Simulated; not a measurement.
## Electronic structure of C5H6F2 in real space

Input

```
crystal:
  periodic: [false, false, false]
  atoms:
    - {symbol: F, position_ang: [-1.766103, -1.024149, 1.652056]}
    - {symbol: C, position_ang: [-0.803282, -0.580935, 0.849938]}
    - {symbol: C, position_ang: [0.433747, -1.047722, 0.773599]}
    - {symbol: C, position_ang: [1.228278, -0.262941, -0.221773]}
    - {symbol: C, position_ang: [0.171201, 0.616515, -0.917668]}
    - {symbol: C, position_ang: [-1.065970, 0.592320, -0.029145]}
    - {symbol: F, position_ang: [-1.158061, 1.747752, 0.748453]}
    - {symbol: H, position_ang: [0.826376, -1.862645, 1.367592]}
    - {symbol: H, position_ang: [1.999446, 0.332397, 0.278711]}
    - {symbol: H, position_ang: [1.747923, -0.907173, -0.935974]}
    - {symbol: H, position_ang: [0.496738, 1.644289, -1.080602]}
    - {symbol: H, position_ang: [-0.081557, 0.191599, -1.891037]}
    - {symbol: H, position_ang: [-2.008237, 0.525893, -0.579452]}
basis:
  gaussian: {orbitals: def2-TZVPP}
hamiltonian: {xc: pbe0, dispersion: d4}
output: {orbitals: {seedname: orbitals}}
```

Launched as:

```sh
dft run in.yaml --threads 2 --pin off --events-out ev --progress --plain --max-ram 32768MiB --backend cuda --devices 0, --max-vram 18GiB
```

Geometry: PBE0-D4/def2-TZVP.

Method: RKS PBE0-D4/def2-TZVPP.

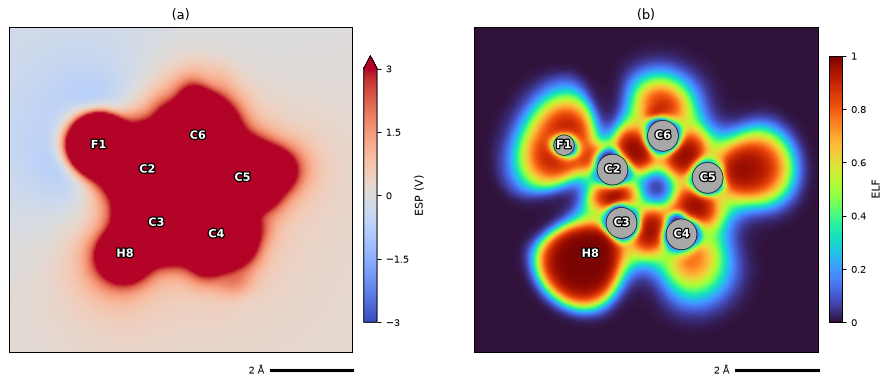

Figure 1. (a) molecular electrostatic potential; (b) electron localisation function on the plane of atoms C2, C3 and H8. Grey discs cover the atomic cores in the ELF map.

**Read the bonding off the picture.**

Atoms in the plane: F, C and H.
C–C (1.32 Å): the ELF peaks at about 0.95 between the atoms; a multiple bond.
C–F (1.33 Å): the ELF peaks at about 0.85 between the atoms (a shared but strongly polarised pair).
C–H (1.08 Å): the ELF climbs to about 1 towards the hydrogen, as it does in any bond to H; an ordinary covalent bond to hydrogen.
C–C (1.49 Å): the ELF peaks at about 0.95 between the atoms (localised, covalent bonding).
The ELF also peaks beside F1, away from the bonds: lone-pair regions.
In this plane, outside the dense part of the molecule, the potential is most negative (−0.7 V) near F1.

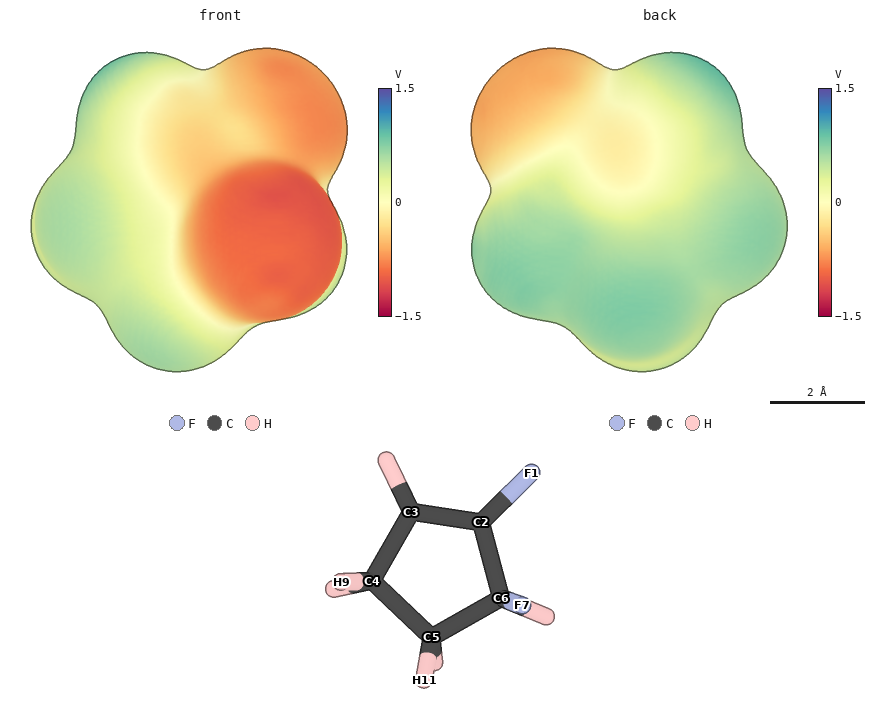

Figure 2. The molecular electrostatic potential painted on the density surface at 0.001 e/bohr³, seen from the front and from behind; red is negative and blue positive. The bare structure is drawn below in the same view.

**Describe the electrostatic potential map.**

The most negative region (about −1.0 V, or −23 kcal/mol for a unit charge) lies over F7, the most positive (about +0.9 V, or +21 kcal/mol for a unit charge) over H8.

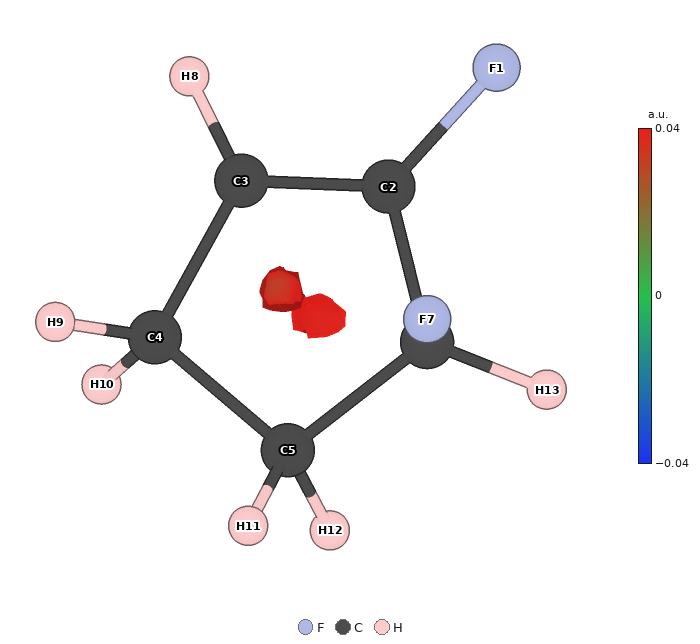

Figure 3. Non-covalent interaction (NCI) plot: the surface where the reduced density gradient is 0.5, for densities under 0.05 a.u., coloured by sign(λ₂)ρ; seen at a tilt.

**Which non-covalent interactions does the plot reveal?**

Inside the ring or cage of C2, C3, C4, C5 and C6: steric crowding (red) (×2).
